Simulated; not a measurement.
# Molecular dynamics, with input and output: C2H4AlFS (part 1 of 3)

The run: molecular dynamics of C2H4AlFS. Method and program: UKS LDA/6-31G*.

It belongs to a series of runs on one base structure; here: dynamics from the highest image of the converged band. Figures and captions count atoms from 1; the log counts them from 0 in places.

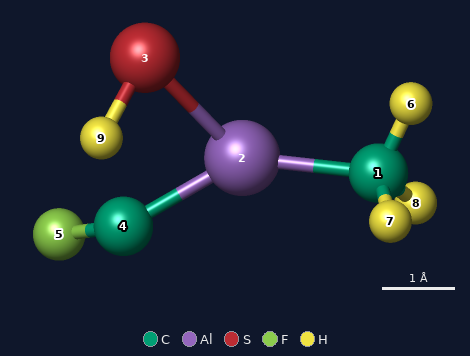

*The input geometry (ball-and-stick view, seen at a tilt; atoms are numbered from 1 in the order of the input). Sticks mark near contacts.*

Bond lengths as drawn: Al–C 1.92 to 1.94 Å, Al–S 2.27 Å, C–F 1.30 Å, C–H 1.10 to 1.11 Å and H–S 1.37 Å.

Input
```yaml
crystal:
  periodic: [false, false, false]
  atoms:
    - { symbol: C, position_ang: [-0.92552, -0.832654, -1.266453] }
    - { symbol: Al, position_ang: [0.335279, 0.159822, -0.168133] }
    - { symbol: S, position_ang: [1.602578, -0.709956, 1.499351] }
    - { symbol: C, position_ang: [0.499887, 1.677313, 1.003633] }
    - { symbol: F, position_ang: [1.266284, 2.722701, 0.976261] }
    - { symbol: H, position_ang: [-0.534362, -1.845454, -1.471838] }
    - { symbol: H, position_ang: [-1.880906, -0.94927, -0.721006] }
    - { symbol: H, position_ang: [-1.135475, -0.331969, -2.22734] }
    - { symbol: H, position_ang: [0.860836, 0.063367, 2.358325] }
magnetization:
  spin_polarized: true
basis:
  gaussian: { orbitals: "6-31G*" }
hamiltonian:
  xc: lda
md:
  timestep: 0.5
  n_steps: 200
  ensemble: nve
  temperature: 300.0
  initial_velocities: maxwell_boltzmann
  seed: 3450
```

Run as:
```bash
dft run input.yaml --threads 2 --pin off --max-ram 3072MiB --backend cpu --events-out ev --progress --plain --runs-dir out
```

Log
```
Engine: dft, x86_64-unknown-linux-gnu
Functional definition: SPW92
  exchange = slater_x
  correlation = pw_c
1048 factors; their error is unknown
mean field evaluation 1: about -22172.2916 eV, gradient 4.2e1 eV
mean field evaluation 2: about -22154.7428 eV, gradient 6.3e1 eV
mean field evaluation 4: about -22180.8402 eV, gradient 7.8e0 eV
mean field evaluation 8: about -22181.2373 eV, gradient 1.5e-1 eV
mean field evaluation 16: about -22181.1840 eV, gradient 1.3e-3 eV
mean field evaluation 32: about -22179.8219 eV, gradient 6.7e0 eV
mean field -22181.18404104 eV, -815.1434785617 hartree, gradient 9.0e-6 eV, S^2 0.000000; 3 other end points of the search recorded, 0 dependent functions left out
the calculation of the forces begins
reference -22181.18407892 eV, -815.1434799538 hartree; 27, 27 occupied and 64, 64 virtual orbitals, 1048 factors
md step     0: t =     0.00 fs  T =   300.0 K  F+E_penalty+E_count = -22181.18404104 eV  E_kin = 0.271446 eV  conserved = -22180.91259504 eV  (72 SCF iters)
these checks for a lower state are left out or cut short: starts, cluster_reference, orbital_swaps, neighbouring_geometries, increment
1048 factors; their error is unknown
mean field -22181.17778106 eV, -815.1432485115 hartree, gradient 1.2e-5 eV, S^2 0.000000; 0 other end points of the search recorded, 0 dependent functions left out
the calculation of the forces begins
reference -22181.17781891 eV, -815.1432499025 hartree; 27, 27 occupied and 64, 64 virtual orbitals, 1048 factors
md step     1: t =     0.50 fs  T =   293.2 K  F+E_penalty+E_count = -22181.17778106 eV  E_kin = 0.265267 eV  conserved = -22180.91251433 eV  (39 SCF iters)
[... from here on the SCF iterations and repeated set-up lines of each step are left out, up to the last step ...]
md step     2: t =     1.00 fs  T =   274.3 K  F+E_penalty+E_count = -22181.16041193 eV  E_kin = 0.248169 eV  conserved = -22180.91224294 eV  (39 SCF iters)
md step     3: t =     1.50 fs  T =   248.0 K  F+E_penalty+E_count = -22181.13626551 eV  E_kin = 0.224413 eV  conserved = -22180.91185236 eV  (39 SCF iters)
md step     4: t =     2.00 fs  T =   221.1 K  F+E_penalty+E_count = -22181.11147991 eV  E_kin = 0.200012 eV  conserved = -22180.91146787 eV  (42 SCF iters)
md step     5: t =     2.50 fs  T =   199.9 K  F+E_penalty+E_count = -22181.09206113 eV  E_kin = 0.180841 eV  conserved = -22180.91122017 eV  (42 SCF iters)
md step     6: t =     3.00 fs  T =   188.6 K  F+E_penalty+E_count = -22181.08187280 eV  E_kin = 0.170683 eV  conserved = -22180.91118933 eV  (43 SCF iters)
md step     7: t =     3.50 fs  T =   188.0 K  F+E_penalty+E_count = -22181.08142786 eV  E_kin = 0.170064 eV  conserved = -22180.91136425 eV  (43 SCF iters)
md step     8: t =     4.00 fs  T =   194.9 K  F+E_penalty+E_count = -22181.08803325 eV  E_kin = 0.176376 eV  conserved = -22180.91165683 eV  (43 SCF iters)
md step     9: t =     4.50 fs  T =   204.6 K  F+E_penalty+E_count = -22181.09711566 eV  E_kin = 0.185167 eV  conserved = -22180.91194909 eV  (58 SCF iters)
md step    10: t =     5.00 fs  T =   212.1 K  F+E_penalty+E_count = -22181.10402774 eV  E_kin = 0.191883 eV  conserved = -22180.91214468 eV  (60 SCF iters)
md step    11: t =     5.50 fs  T =   213.7 K  F+E_penalty+E_count = -22181.10556265 eV  E_kin = 0.193367 eV  conserved = -22180.91219540 eV  (45 SCF iters)
md step    12: t =     6.00 fs  T =   208.5 K  F+E_penalty+E_count = -22181.10073752 eV  E_kin = 0.188633 eV  conserved = -22180.91210468 eV  (43 SCF iters)
md step    13: t =     6.50 fs  T =   197.7 K  F+E_penalty+E_count = -22181.09078629 eV  E_kin = 0.178873 eV  conserved = -22180.91191338 eV  (41 SCF iters)
md step    14: t =     7.00 fs  T =   184.4 K  F+E_penalty+E_count = -22181.07855204 eV  E_kin = 0.166871 eV  conserved = -22180.91168084 eV  (42 SCF iters)
md step    15: t =     7.50 fs  T =   172.5 K  F+E_penalty+E_count = -22181.06754710 eV  E_kin = 0.156074 eV  conserved = -22180.91147345 eV  (41 SCF iters)
md step    16: t =     8.00 fs  T =   165.3 K  F+E_penalty+E_count = -22181.06092357 eV  E_kin = 0.149577 eV  conserved = -22180.91134687 eV  (41 SCF iters)
md step    17: t =     8.50 fs  T =   165.0 K  F+E_penalty+E_count = -22181.06060288 eV  E_kin = 0.149271 eV  conserved = -22180.91133187 eV  (41 SCF iters)
md step    18: t =     9.00 fs  T =   171.7 K  F+E_penalty+E_count = -22181.06677507 eV  E_kin = 0.155345 eV  conserved = -22180.91142971 eV  (41 SCF iters)
md step    19: t =     9.50 fs  T =   183.8 K  F+E_penalty+E_count = -22181.07788725 eV  E_kin = 0.166278 eV  conserved = -22180.91160941 eV  (38 SCF iters)
md step    20: t =    10.00 fs  T =   198.2 K  F+E_penalty+E_count = -22181.09113403 eV  E_kin = 0.179318 eV  conserved = -22180.91181648 eV  (38 SCF iters)
md step    21: t =    10.50 fs  T =   211.5 K  F+E_penalty+E_count = -22181.10331617 eV  E_kin = 0.191329 eV  conserved = -22180.91198686 eV  (38 SCF iters)
md step    22: t =    11.00 fs  T =   220.8 K  F+E_penalty+E_count = -22181.11184249 eV  E_kin = 0.199778 eV  conserved = -22180.91206437 eV  (39 SCF iters)
md step    23: t =    11.50 fs  T =   225.0 K  F+E_penalty+E_count = -22181.11559526 eV  E_kin = 0.203576 eV  conserved = -22180.91201965 eV  (38 SCF iters)
md step    24: t =    12.00 fs  T =   224.9 K  F+E_penalty+E_count = -22181.11536002 eV  E_kin = 0.203493 eV  conserved = -22180.91186685 eV  (38 SCF iters)
md step    25: t =    12.50 fs  T =   223.1 K  F+E_penalty+E_count = -22181.11357096 eV  E_kin = 0.201902 eV  conserved = -22180.91166849 eV  (40 SCF iters)
md step    26: t =    13.00 fs  T =   223.0 K  F+E_penalty+E_count = -22181.11332407 eV  E_kin = 0.201808 eV  conserved = -22180.91151571 eV  (42 SCF iters)
md step    27: t =    13.50 fs  T =   227.1 K  F+E_penalty+E_count = -22181.11697702 eV  E_kin = 0.205492 eV  conserved = -22180.91148535 eV  (42 SCF iters)
md step    28: t =    14.00 fs  T =   235.8 K  F+E_penalty+E_count = -22181.12498499 eV  E_kin = 0.213387 eV  conserved = -22180.91159751 eV  (43 SCF iters)
md step    29: t =    14.50 fs  T =   247.3 K  F+E_penalty+E_count = -22181.13560174 eV  E_kin = 0.223799 eV  conserved = -22180.91180317 eV  (59 SCF iters)
md step    30: t =    15.00 fs  T =   258.2 K  F+E_penalty+E_count = -22181.14561909 eV  E_kin = 0.233606 eV  conserved = -22180.91201308 eV  (57 SCF iters)
md step    31: t =    15.50 fs  T =   264.8 K  F+E_penalty+E_count = -22181.15173159 eV  E_kin = 0.239589 eV  conserved = -22180.91214261 eV  (42 SCF iters)
md step    32: t =    16.00 fs  T =   264.9 K  F+E_penalty+E_count = -22181.15185473 eV  E_kin = 0.239710 eV  conserved = -22180.91214447 eV  (76 SCF iters)
md step    33: t =    16.50 fs  T =   258.5 K  F+E_penalty+E_count = -22181.14589305 eV  E_kin = 0.233877 eV  conserved = -22180.91201618 eV  (55 SCF iters)
md step    34: t =    17.00 fs  T =   247.6 K  F+E_penalty+E_count = -22181.13581186 eV  E_kin = 0.224021 eV  conserved = -22180.91179124 eV  (55 SCF iters)
md step    35: t =    17.50 fs  T =   236.1 K  F+E_penalty+E_count = -22181.12512558 eV  E_kin = 0.213599 eV  conserved = -22180.91152621 eV  (55 SCF iters)
md step    36: t =    18.00 fs  T =   228.5 K  F+E_penalty+E_count = -22181.11800598 eV  E_kin = 0.206719 eV  conserved = -22180.91128684 eV  (56 SCF iters)
md step    37: t =    18.50 fs  T =   228.9 K  F+E_penalty+E_count = -22181.11823428 eV  E_kin = 0.207101 eV  conserved = -22180.91113308 eV  (56 SCF iters)
md step    38: t =    19.00 fs  T =   240.0 K  F+E_penalty+E_count = -22181.12824403 eV  E_kin = 0.217141 eV  conserved = -22180.91110258 eV  (44 SCF iters)
md step    39: t =    19.50 fs  T =   262.3 K  F+E_penalty+E_count = -22181.14851981 eV  E_kin = 0.237323 eV  conserved = -22180.91119730 eV  (42 SCF iters)
md step    40: t =    20.00 fs  T =   294.2 K  F+E_penalty+E_count = -22181.17755700 eV  E_kin = 0.266176 eV  conserved = -22180.91138071 eV  (42 SCF iters)
md step    41: t =    20.50 fs  T =   332.5 K  F+E_penalty+E_count = -22181.21242531 eV  E_kin = 0.300837 eV  conserved = -22180.91158819 eV  (41 SCF iters)
md step    42: t =    21.00 fs  T =   373.6 K  F+E_penalty+E_count = -22181.24978280 eV  E_kin = 0.338038 eV  conserved = -22180.91174464 eV  (41 SCF iters)
md step    43: t =    21.50 fs  T =   414.8 K  F+E_penalty+E_count = -22181.28706407 eV  E_kin = 0.375281 eV  conserved = -22180.91178313 eV  (40 SCF iters)
md step    44: t =    22.00 fs  T =   455.2 K  F+E_penalty+E_count = -22181.32353975 eV  E_kin = 0.411877 eV  conserved = -22180.91166233 eV  (38 SCF iters)
md step    45: t =    22.50 fs  T =   496.9 K  F+E_penalty+E_count = -22181.36096400 eV  E_kin = 0.449580 eV  conserved = -22180.91138411 eV  (38 SCF iters)
md step    46: t =    23.00 fs  T =   544.4 K  F+E_penalty+E_count = -22181.40355438 eV  E_kin = 0.492550 eV  conserved = -22180.91100441 eV  (37 SCF iters)
md step    47: t =    23.50 fs  T =   604.0 K  F+E_penalty+E_count = -22181.45714620 eV  E_kin = 0.546514 eV  conserved = -22180.91063187 eV  (38 SCF iters)
md step    48: t =    24.00 fs  T =   682.1 K  F+E_penalty+E_count = -22181.52757945 eV  E_kin = 0.617174 eV  conserved = -22180.91040527 eV  (36 SCF iters)
md step    49: t =    24.50 fs  T =   782.7 K  F+E_penalty+E_count = -22181.61867719 eV  E_kin = 0.708214 eV  conserved = -22180.91046343 eV  (35 SCF iters)
md step    50: t =    25.00 fs  T =   905.6 K  F+E_penalty+E_count = -22181.73028984 eV  E_kin = 0.819365 eV  conserved = -22180.91092529 eV  (35 SCF iters)
md step    51: t =    25.50 fs  T =  1044.2 K  F+E_penalty+E_count = -22181.85670848 eV  E_kin = 0.944826 eV  conserved = -22180.91188203 eV  (35 SCF iters)
md step    52: t =    26.00 fs  T =  1185.0 K  F+E_penalty+E_count = -22181.98559559 eV  E_kin = 1.072244 eV  conserved = -22180.91335140 eV  (34 SCF iters)
md step    53: t =    26.50 fs  T =  1307.5 K  F+E_penalty+E_count = -22182.09815109 eV  E_kin = 1.183042 eV  conserved = -22180.91510866 eV  (35 SCF iters)
md step    54: t =    27.00 fs  T =  1388.6 K  F+E_penalty+E_count = -22182.17288563 eV  E_kin = 1.256476 eV  conserved = -22180.91640928 eV  (34 SCF iters)
md step    55: t =    27.50 fs  T =  1415.3 K  F+E_penalty+E_count = -22182.19651350 eV  E_kin = 1.280549 eV  conserved = -22180.91596478 eV  (34 SCF iters)
md step    56: t =    28.00 fs  T =  1401.6 K  F+E_penalty+E_count = -22182.18114943 eV  E_kin = 1.268187 eV  conserved = -22180.91296238 eV  (34 SCF iters)
md step    57: t =    28.50 fs  T =  1396.7 K  F+E_penalty+E_count = -22182.17275623 eV  E_kin = 1.263731 eV  conserved = -22180.90902514 eV  (33 SCF iters)
md step    58: t =    29.00 fs  T =  1457.1 K  F+E_penalty+E_count = -22182.22643297 eV  E_kin = 1.318444 eV  conserved = -22180.90798905 eV  (34 SCF iters)
md step    59: t =    29.50 fs  T =  1596.3 K  F+E_penalty+E_count = -22182.35575193 eV  E_kin = 1.444330 eV  conserved = -22180.91142159 eV  (34 SCF iters)
md step    60: t =    30.00 fs  T =  1765.3 K  F+E_penalty+E_count = -22182.51354346 eV  E_kin = 1.597280 eV  conserved = -22180.91626328 eV  (33 SCF iters)
md step    61: t =    30.50 fs  T =  1893.2 K  F+E_penalty+E_count = -22182.63195716 eV  E_kin = 1.713025 eV  conserved = -22180.91893169 eV  (34 SCF iters)
md step    62: t =    31.00 fs  T =  1936.6 K  F+E_penalty+E_count = -22182.67107294 eV  E_kin = 1.752276 eV  conserved = -22180.91879693 eV  (34 SCF iters)
md step    63: t =    31.50 fs  T =  1893.1 K  F+E_penalty+E_count = -22182.63003587 eV  E_kin = 1.712894 eV  conserved = -22180.91714228 eV  (34 SCF iters)
md step    64: t =    32.00 fs  T =  1785.6 K  F+E_penalty+E_count = -22182.53084003 eV  E_kin = 1.615615 eV  conserved = -22180.91522542 eV  (34 SCF iters)
md step    65: t =    32.50 fs  T =  1643.4 K  F+E_penalty+E_count = -22182.40060911 eV  E_kin = 1.486977 eV  conserved = -22180.91363163 eV  (34 SCF iters)
md step    66: t =    33.00 fs  T =  1492.2 K  F+E_penalty+E_count = -22182.26264457 eV  E_kin = 1.350181 eV  conserved = -22180.91246380 eV  (34 SCF iters)
md step    67: t =    33.50 fs  T =  1351.4 K  F+E_penalty+E_count = -22182.13442736 eV  E_kin = 1.222782 eV  conserved = -22180.91164505 eV  (34 SCF iters)
md step    68: t =    34.00 fs  T =  1234.9 K  F+E_penalty+E_count = -22182.02843425 eV  E_kin = 1.117344 eV  conserved = -22180.91108994 eV  (34 SCF iters)
md step    69: t =    34.50 fs  T =  1152.1 K  F+E_penalty+E_count = -22181.95320977 eV  E_kin = 1.042447 eV  conserved = -22180.91076245 eV  (34 SCF iters)
md step    70: t =    35.00 fs  T =  1108.7 K  F+E_penalty+E_count = -22181.91381137 eV  E_kin = 1.003152 eV  conserved = -22180.91065947 eV  (34 SCF iters)
md step    71: t =    35.50 fs  T =  1106.4 K  F+E_penalty+E_count = -22181.91182729 eV  E_kin = 1.001057 eV  conserved = -22180.91077073 eV  (33 SCF iters)
md step    72: t =    36.00 fs  T =  1143.3 K  F+E_penalty+E_count = -22181.94553395 eV  E_kin = 1.034479 eV  conserved = -22180.91105471 eV  (40 SCF iters)
md step    73: t =    36.50 fs  T =  1214.7 K  F+E_penalty+E_count = -22182.01052830 eV  E_kin = 1.099077 eV  conserved = -22180.91145091 eV  (33 SCF iters)
md step    74: t =    37.00 fs  T =  1313.8 K  F+E_penalty+E_count = -22182.10066482 eV  E_kin = 1.188751 eV  conserved = -22180.91191344 eV  (33 SCF iters)
md step    75: t =    37.50 fs  T =  1432.7 K  F+E_penalty+E_count = -22182.20878419 eV  E_kin = 1.296337 eV  conserved = -22180.91244714 eV  (33 SCF iters)
md step    76: t =    38.00 fs  T =  1562.3 K  F+E_penalty+E_count = -22182.32670839 eV  E_kin = 1.413587 eV  conserved = -22180.91312180 eV  (34 SCF iters)
md step    77: t =    38.50 fs  T =  1691.2 K  F+E_penalty+E_count = -22182.44427516 eV  E_kin = 1.530218 eV  conserved = -22180.91405693 eV  (33 SCF iters)
md step    78: t =    39.00 fs  T =  1804.0 K  F+E_penalty+E_count = -22182.54766293 eV  E_kin = 1.632305 eV  conserved = -22180.91535756 eV  (34 SCF iters)
md step    79: t =    39.50 fs  T =  1880.0 K  F+E_penalty+E_count = -22182.61801724 eV  E_kin = 1.701050 eV  conserved = -22180.91696757 eV  (34 SCF iters)
md step    80: t =    40.00 fs  T =  1894.5 K  F+E_penalty+E_count = -22182.63259933 eV  E_kin = 1.714176 eV  conserved = -22180.91842360 eV  (34 SCF iters)
md step    81: t =    40.50 fs  T =  1827.1 K  F+E_penalty+E_count = -22182.57186774 eV  E_kin = 1.653176 eV  conserved = -22180.91869128 eV  (34 SCF iters)
md step    82: t =    41.00 fs  T =  1677.3 K  F+E_penalty+E_count = -22182.43427928 eV  E_kin = 1.517685 eV  conserved = -22180.91659478 eV  (34 SCF iters)
md step    83: t =    41.50 fs  T =  1480.2 K  F+E_penalty+E_count = -22182.25166638 eV  E_kin = 1.339340 eV  conserved = -22180.91232645 eV  (34 SCF iters)
md step    84: t =    42.00 fs  T =  1299.7 K  F+E_penalty+E_count = -22182.08457508 eV  E_kin = 1.175957 eV  conserved = -22180.90861856 eV  (34 SCF iters)
md step    85: t =    42.50 fs  T =  1188.9 K  F+E_penalty+E_count = -22181.98426931 eV  E_kin = 1.075698 eV  conserved = -22180.90857167 eV  (34 SCF iters)
md step    86: t =    43.00 fs  T =  1149.1 K  F+E_penalty+E_count = -22181.95156106 eV  E_kin = 1.039770 eV  conserved = -22180.91179151 eV  (36 SCF iters)
md step    87: t =    43.50 fs  T =  1134.3 K  F+E_penalty+E_count = -22181.94135803 eV  E_kin = 1.026317 eV  conserved = -22180.91504091 eV  (36 SCF iters)
md step    88: t =    44.00 fs  T =  1093.6 K  F+E_penalty+E_count = -22181.90566894 eV  E_kin = 0.989499 eV  conserved = -22180.91616971 eV  (37 SCF iters)
md step    89: t =    44.50 fs  T =  1005.3 K  F+E_penalty+E_count = -22181.82494431 eV  E_kin = 0.909592 eV  conserved = -22180.91535261 eV  (41 SCF iters)
md step    90: t =    45.00 fs  T =   878.0 K  F+E_penalty+E_count = -22181.70813876 eV  E_kin = 0.794431 eV  conserved = -22180.91370800 eV  (54 SCF iters)
md step    91: t =    45.50 fs  T =   735.7 K  F+E_penalty+E_count = -22181.57777862 eV  E_kin = 0.665660 eV  conserved = -22180.91211878 eV  (50 SCF iters)
md step    92: t =    46.00 fs  T =   603.3 K  F+E_penalty+E_count = -22181.45686526 eV  E_kin = 0.545880 eV  conserved = -22180.91098485 eV  (51 SCF iters)
md step    93: t =    46.50 fs  T =   499.5 K  F+E_penalty+E_count = -22181.36236395 eV  E_kin = 0.451996 eV  conserved = -22180.91036767 eV  (50 SCF iters)
md step    94: t =    47.00 fs  T =   435.0 K  F+E_penalty+E_count = -22181.30378810 eV  E_kin = 0.393629 eV  conserved = -22180.91015917 eV  (128 SCF iters)
md step    95: t =    47.50 fs  T =   413.7 K  F+E_penalty+E_count = -22181.28452107 eV  E_kin = 0.374324 eV  conserved = -22180.91019673 eV  (49 SCF iters)
md step    96: t =    48.00 fs  T =   435.2 K  F+E_penalty+E_count = -22181.30411524 eV  E_kin = 0.393774 eV  conserved = -22180.91034086 eV  (49 SCF iters)
md step    97: t =    48.50 fs  T =   497.1 K  F+E_penalty+E_count = -22181.36034615 eV  E_kin = 0.449820 eV  conserved = -22180.91052571 eV  (49 SCF iters)
md step    98: t =    49.00 fs  T =   596.2 K  F+E_penalty+E_count = -22181.45022645 eV  E_kin = 0.539447 eV  conserved = -22180.91077971 eV  (55 SCF iters)
md step    99: t =    49.50 fs  T =   727.7 K  F+E_penalty+E_count = -22181.56963669 eV  E_kin = 0.658417 eV  conserved = -22180.91121965 eV  (41 SCF iters)
md step   100: t =    50.00 fs  T =   883.8 K  F+E_penalty+E_count = -22181.71170003 eV  E_kin = 0.799695 eV  conserved = -22180.91200526 eV  (40 SCF iters)
md step   101: t =    50.50 fs  T =  1051.5 K  F+E_penalty+E_count = -22181.86463081 eV  E_kin = 0.951392 eV  conserved = -22180.91323884 eV  (36 SCF iters)
md step   102: t =    51.00 fs  T =  1211.2 K  F+E_penalty+E_count = -22182.01065760 eV  E_kin = 1.095884 eV  conserved = -22180.91477364 eV  (36 SCF iters)
md step   103: t =    51.50 fs  T =  1340.4 K  F+E_penalty+E_count = -22182.12881943 eV  E_kin = 1.212846 eV  conserved = -22180.91597295 eV  (36 SCF iters)
md step   104: t =    52.00 fs  T =  1424.7 K  F+E_penalty+E_count = -22182.20480678 eV  E_kin = 1.289123 eV  conserved = -22180.91568372 eV  (34 SCF iters)
md step   105: t =    52.50 fs  T =  1474.3 K  F+E_penalty+E_count = -22182.24707734 eV  E_kin = 1.334007 eV  conserved = -22180.91307017 eV  (33 SCF iters)
md step   106: t =    53.00 fs  T =  1532.8 K  F+E_penalty+E_count = -22182.29629176 eV  E_kin = 1.386924 eV  conserved = -22180.90936790 eV  (33 SCF iters)
md step   107: t =    53.50 fs  T =  1654.7 K  F+E_penalty+E_count = -22182.40530767 eV  E_kin = 1.497218 eV  conserved = -22180.90808961 eV  (33 SCF iters)
md step   108: t =    54.00 fs  T =  1856.6 K  F+E_penalty+E_count = -22182.59117064 eV  E_kin = 1.679911 eV  conserved = -22180.91125987 eV  (34 SCF iters)
```

The LDA/6-31G* dynamics run behind this (9 atoms in its input) took 4 min on 2 threads of AMD EPYC 7B13 (Zen 3), with a peak memory of 0.22 GiB. The host was shared, and the program was a development build.
